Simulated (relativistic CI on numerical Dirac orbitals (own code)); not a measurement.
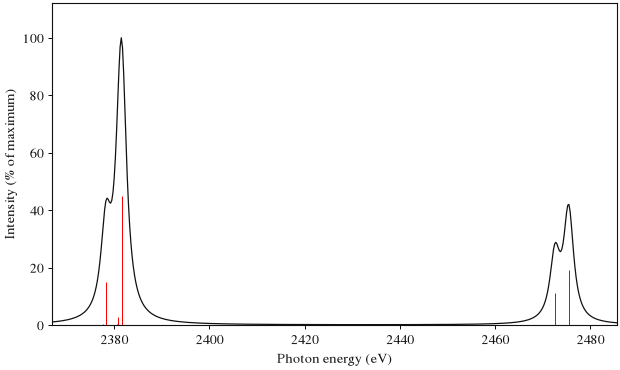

L₂,₃ X-ray absorption of Nb⁵⁺, [Kr], in a field of Td symmetry with 10Dq = −22,800 cm⁻¹. Sticks are the strongest transitions, on a scale of their own. Multiplet model: relativistic Dirac–Coulomb–Breit theory, one configuration a step, Slater integrals scaled by 0.8, 300 K, Voigt broadening (Lorentzian 2.4 eV, Gaussian 0.5 eV full widths), computed with a radial Dirac CI code.

Describe the spectrum.

Answer. The main maxima lie at 2378.6 eV (44), 2381.5 eV (100), 2472.7 eV (29) and 2475.4 eV (42), heights in % of the largest; the centroid is at 2410.9 eV. The lower edge holds 0.68 of the intensity (branching ratio, edges parted at 2427 eV), and the core spin-orbit splitting of the orbitals is 97.7 eV. The ground state has S = 0.00.

Limits of the model: free-ion energies, so absolute edge positions are off by a few eV from solids.
